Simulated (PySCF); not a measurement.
# C2H6Mg (MgMe2), step by step

We compute a structure relaxation (wB97X/6-31G), then the energy (LRC-wPBEh/ccECP-cc-pVTZ), then the excited states (TD-r2SCAN0/Sapporo-DZP) of C2H6Mg (MgMe2). The job is set up through a Python script.

Program for the calculation: PySCF 2.14.0.

1 further run of the same task is left out (for a faulty analytic Hessian).

**1. Starting point**

C2H6Mg has 9 atoms, charge 0, and is taken as a singlet. As SMILES, `[CH3][Mg][CH3]`. All atoms were displaced at random from a relaxed shape. The run starts from this shape.

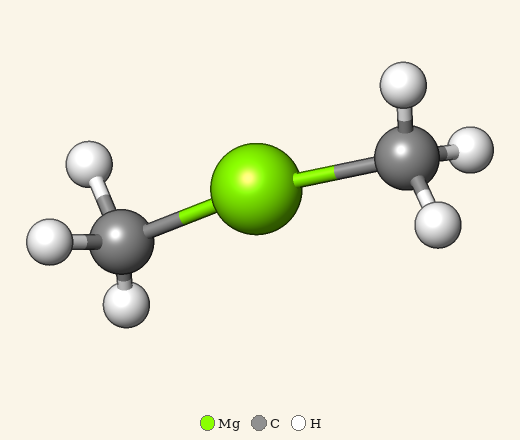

Viewed from a chosen angle; magnesium green, carbon grey, hydrogen white.

**2. A structure relaxation at wB97X/6-31G (density fitting with def2-universal-jkfit) (run 1)**

Input file run.py:

```python
# MgMe2
from pyscf import gto, dft
from pyscf.geomopt.geometric_solver import kernel as optimise

molecule = gto.M(
    atom='''
Mg   0.096534   0.114417   0.056067
C   -0.036705  -0.117657   2.140455
H   -0.493984   0.995597   2.615453
H    1.085537  -0.035830   2.579604
H   -0.543197  -0.851234   2.490040
C    0.055672   0.051590  -2.103303
H   -0.968137   0.077781  -2.493694
H    0.499352  -0.929890  -2.579588
H    0.535204   0.904489  -2.481753
''',
    basis='6-31g',
    charge=0,
    verbose=3,
    max_memory=1860,
)

mf = dft.RKS(molecule, xc='wb97x')
mf = mf.density_fit(auxbasis='def2-universal-jkfit')
converged, mol_eq = optimise(mf, maxsteps=100)
print('converged:', converged)
print(mol_eq.tostring())

mf.reset(mol_eq)
molecule = mol_eq
mf.kernel()
energy = mf.e_tot
print(f'total energy: {energy:.8f} hartree')
```

Run with:

```bash
$ OMP_NUM_THREADS=1 python run.py
```

The program printed:

```text
maxiter                   100
[... 47 lines left out ...]
> Convergence Criteria:
[... 19 lines left out ...]
converged SCF energy = -279.769254160447
[... 41 lines left out ...]
converged SCF energy = -279.810975754598
[... 62 lines left out ...]
converged SCF energy = -279.816690386505
[... 62 lines left out ...]
converged SCF energy = -279.816747981346
[... 62 lines left out ...]
converged SCF energy = -279.816757604635
[... 53 lines left out ...]
Converged! =D
[... 1 line left out ...]
converged: True
Mg          0.01650761        0.01129931        0.01504789
C           0.02534105       -0.01064883        2.10002086
H          -0.43560051        0.89481355        2.51804882
[... 5 lines of this table left out ...]
H           0.55644471        0.90378676       -2.46717076
converged SCF energy = -279.816758309874
total energy: -279.81675831 hartree
```

Run time: 49 s. Hardware: 1 thread of Intel Xeon 6975P-C (Granite Rapids), shared host; peak memory 0.48 GiB.

The path in brief:

| step | energy from the first frame kept (eV) | largest force (eV/Å) |
| --- | --- | --- |
| 0 | 0.0000 | 10.8515 |
| 1 | -1.1032 | 3.0025 |
| 2 | -1.1353 | 2.4627 |
| 3 | -1.2742 | 0.7276 |
| 4 | -1.2868 | 0.3866 |
| 5 | -1.2908 | 0.1019 |
| 6 | -1.2919 | 0.0369 |
| 7 | -1.2922 | 0.0215 |
| 8 | -1.2924 | 0.0252 |
| 9 | -1.2925 | 0.0265 |
| 10 | -1.2926 | 0.0155 |
| 11 | -1.2926 | 0.0126 |
| 12 | -1.2926 | 0.0069 |
| 13 | -1.2927 | 0.0047 |

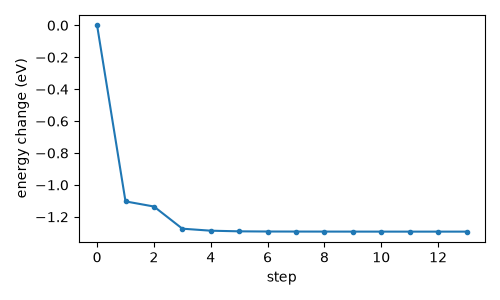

Energy along the run.

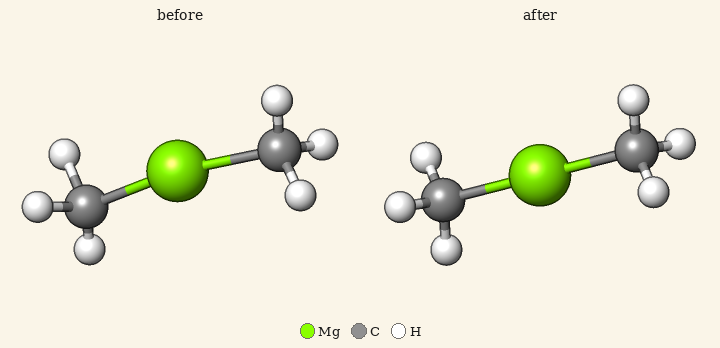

Before and after, at one scale.

After the run. Bond lengths: Mg1–C2 2.085 Å, Mg1–C6 2.085 Å, C2–H3 1.099 Å, C2–H4 1.099 Å, C2–H5 1.099 Å, C6–H7 1.099 Å, C6–H8 1.099 Å, C6–H9 1.099 Å. Some angles: C2–Mg1–C6 179.9°, Mg1–C2–H3 111.7°, Mg1–C2–H4 111.6°, Mg1–C2–H5 111.8°, Mg1–C6–H7 111.7°, Mg1–C6–H8 111.7°, Mg1–C6–H9 111.7°, H3–C2–H4 107.1°, H3–C2–H5 107.1°, H4–C2–H5 107.1°.

**3. The energy at LRC-wPBEh/ccECP-cc-pVTZ (core potential) (run 3)**

Input file input.xyz:

```xyz
9
C2H6Mg
Mg     0.016508     0.011299     0.015048
C      0.025341    -0.010649     2.100021
H     -0.435601     0.894814     2.518049
H      1.046955    -0.068034     2.500234
H     -0.528091    -0.870640     2.501284
C      0.011058     0.036741    -2.069906
H     -1.009749     0.084022    -2.473211
H      0.483437    -0.862341    -2.488853
H      0.556445     0.903787    -2.467171
```

Input file calc.py:

```python
from pyscf import gto, dft

system = gto.M(
    atom='input.xyz',
    spin=0,
    max_memory=1860,
    verbose=3,
    ecp='ccecp',
    basis='ccecp-cc-pvtz',
)

mf = dft.RKS(system, xc='lrc-wpbeh')
mf.kernel()

energy = mf.e_tot
print('E = %.10f Eh' % energy)
```

Run with:

```bash
$ OMP_NUM_THREADS=1 python calc.py
```

The program printed:

```text
converged SCF energy = -15.7998249755644
E = -15.7998249756 Eh
```

Run time: 1.8 min. Hardware: 1 thread of Intel Xeon 6975P-C (Granite Rapids), shared host; peak memory 1.4 GiB.

**4. The excited states at TD-r2SCAN0/Sapporo-DZP (sfX2C, spin of roots triplet) (run 4)**

input.xyz: that of step 3 with these lines changed.

```diff
@@ -1,3 +1,3 @@
 9
-C2H6Mg
+
 Mg     0.016508     0.011299     0.015048
```

Input file run.py:

```python
from pyscf import gto, dft, tdscf

molecule = gto.Mole()
molecule.atom = 'input.xyz'
molecule.max_memory = 1860
molecule.verbose = 4
molecule.basis = 'sapporo-dzp'
molecule.spin = 0
molecule.build()

mf = dft.RKS(molecule)
mf.xc = 'r2scan0'
mf = mf.x2c()
mf.kernel()

e_tot = mf.e_tot
print('Final energy', e_tot)

td = tdscf.TDDFT(mf)
td.nstates = 10
td.singlet = False
td.kernel()
td.analyze()
roots = td.e * 27.211386
```

Run with:

```bash
$ OMP_NUM_THREADS=1 python run.py
```

The program printed:

```text
PySCF version 2.14.0

[... 74 lines left out ...]
converged SCF energy = -280.06970066754
Final energy -280.0697006675402
[... 37 lines left out ...]
** Transition electric dipole moments (AU) **
[... 7 lines left out ...]
** Transition velocity dipole moments (imaginary part, AU) **
state          X           Y           Z        Dip. S.      Osc.
  1        -0.0000     -0.0000     -0.0000      0.0000      0.0000
  2        -0.0000     -0.0000     -0.0000      0.0000      0.0000
  3        -0.0000     -0.0000     -0.0000      0.0000      0.0000
[... 6 lines of this table left out ...]
 10        -0.0000     -0.0000     -0.0000      0.0000      0.0000

** Transition magnetic dipole moments (imaginary part, AU) **
state          X           Y           Z
  1        -0.0000     -0.0000     -0.0000
  2        -0.0000     -0.0000     -0.0000
  3        -0.0000     -0.0000     -0.0000
[... 6 lines of this table left out ...]
 10        -0.0000     -0.0000     -0.0000
```

Wall time 4.3 min (1 thread of Intel Xeon 6975P-C (Granite Rapids), shared host); peak memory 0.69 GiB.

The roots found:

```csv
excited state,energy (eV)
1,4.207
2,5.430
3,5.669
4,5.670
5,6.517
6,6.518
7,8.069
8,8.530
9,8.579
10,8.580
```

**5. Results**

```
                                                                 quantity          value
                              run 1, wB97X/6-31G: total energy at the end  -279.81676 Eh
                                        run 1, wB97X/6-31G: dipole moment         0.01 D
                                          run 1, wB97X/6-31G: HOMO energy       -8.59 eV
                                          run 1, wB97X/6-31G: LUMO energy        1.63 eV
                                        run 1, wB97X/6-31G: HOMO–LUMO gap       10.22 eV
                             run 3, LRC-wPBEh/ccECP-cc-pVTZ: total energy   -15.79982 Eh
                            run 3, LRC-wPBEh/ccECP-cc-pVTZ: dipole moment         0.01 D
                              run 3, LRC-wPBEh/ccECP-cc-pVTZ: HOMO energy       -8.29 eV
                              run 3, LRC-wPBEh/ccECP-cc-pVTZ: LUMO energy        0.96 eV
                            run 3, LRC-wPBEh/ccECP-cc-pVTZ: HOMO–LUMO gap        9.25 eV
         run 4, TD-r2SCAN0/Sapporo-DZP: ground-state or mean-field energy  -280.06970 Eh
 run 4, TD-r2SCAN0/Sapporo-DZP: dipole moment (r2SCAN0 Kohn–Sham density)         0.01 D
  run 4, TD-r2SCAN0/Sapporo-DZP: HOMO energy (r2SCAN0 Kohn–Sham orbitals)       -6.58 eV
  run 4, TD-r2SCAN0/Sapporo-DZP: LUMO energy (r2SCAN0 Kohn–Sham orbitals)       -0.08 eV
run 4, TD-r2SCAN0/Sapporo-DZP: HOMO–LUMO gap (r2SCAN0 Kohn–Sham orbitals)        6.49 eV
          run 4, TD-r2SCAN0/Sapporo-DZP: lowest triplet excitation energy        4.21 eV
```

The optimisation (run 1, wB97X/6-31G) took 13 steps and changed the energy by -1.293 eV. Roots above 6.6 eV lie over the negative of the HOMO energy, where those of Rydberg kind are poorly described; valence roots are less touched. Mulliken charges (run 4, TD-r2SCAN0/Sapporo-DZP) of the mean-field density run from -0.63 on C2 to +1.00 on Mg1; they depend strongly on the basis.
